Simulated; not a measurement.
Structure (in its standard cell), coordinates from a relaxation with DFT PBE, scalar-relativistic, plane waves, PAW; the starting structure was generated, so it need not be a known form of this composition:

```xyz
2
Lattice="2.8242 0.0000 0.0000 0.0000 2.8242 0.0000 0.0000 0.0000 4.7096" Properties=species:S:1:pos:R:3 pbc="T T T"
Hf    1.4121    1.4121    2.3548
W     0.0000    0.0000    0.0000
```

What does the kinematic electron diffraction pattern along [211] look like at 200 kV (B = 0.8 Å²)?

The spots form an oblique net (close to rectangular) whose two shortest vectors correspond to d = 2.42 Å and 0.98 Å, 88.7° apart. They are 0 -1 1 and -2 1 3. The pattern has symmetry 2 (to the eye close to 2mm). Reflections such as 1 -1 -1, 1 0 -2, 1 -2 0 are allowed by the space group alone, but for these atoms absent or too weak to see.

Strongest reflections with d > 0.80 Å, one of each family (|F|² from tabulated Gaussian fits of the electron scattering factors, times a small damping for the curvature of the Ewald sphere):

```
    hkl  d (Å)  I (strongest = 100)
 0 1 -1  2.422                  100
 0 2 -2  1.211                   23
2 -1 -3  0.984                   13
2 -2 -2  0.919                   10
 2 0 -4  0.904                   10
 0 3 -3  0.807                    6
```

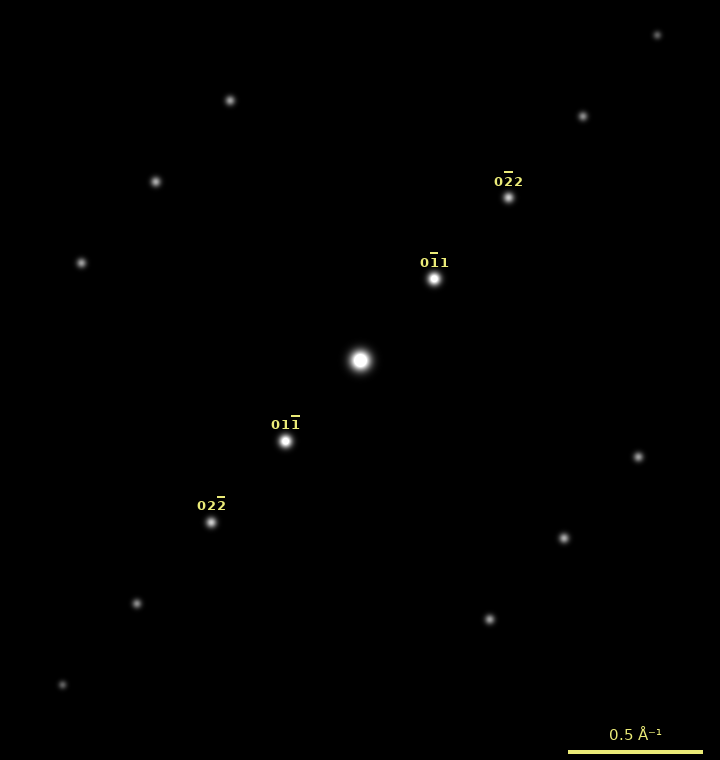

Calculated pattern, seen from the source side with [211] pointing towards the source.

Run time: the PBE cell relaxation behind this (2 atoms in its input) took 84 s (wall time) on one thread (processor not recorded). The program was a development build.
